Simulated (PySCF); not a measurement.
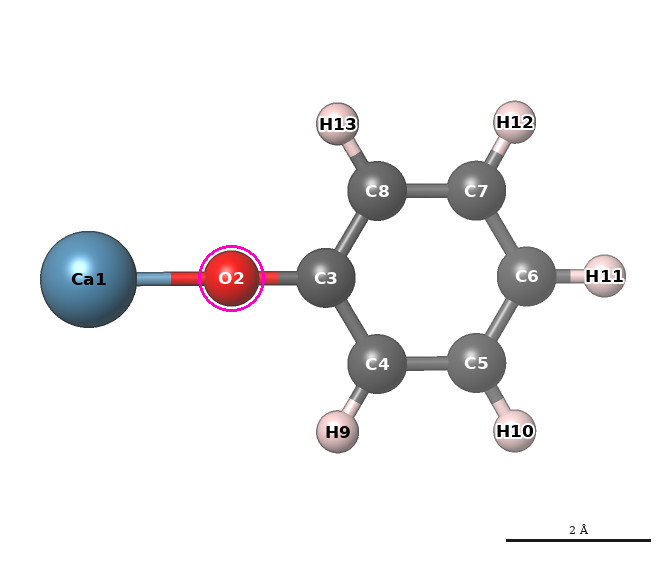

Orthographic view. Distant atoms are faded towards the background colour. Charge 0, doublet. The geometry was computed by an optimisation with PBE0-D3(BJ)/def2-SVP. No frequency run is at hand to confirm it as a minimum.

**Which atoms are bonded to the circled atom?**

The circled atom is O2; it is bonded to Ca1, C3.

**What is the shortest path along bonds from the circled atom to C5?**

O2–C3–C4–C5, 3 bonds; through space the two are 3.64 Å apart.

**Which two atoms are farthest apart in space?**

Ca1 and H11, 7.25 Å.

The PBE0-D3(BJ)/def2-SVP geometry optimisation behind this (13 atoms in its input) took 9.4 min of wall time on one thread of Arm Neoverse V1, with a peak memory of 0.65 GiB. The host was shared, so the time is rough.
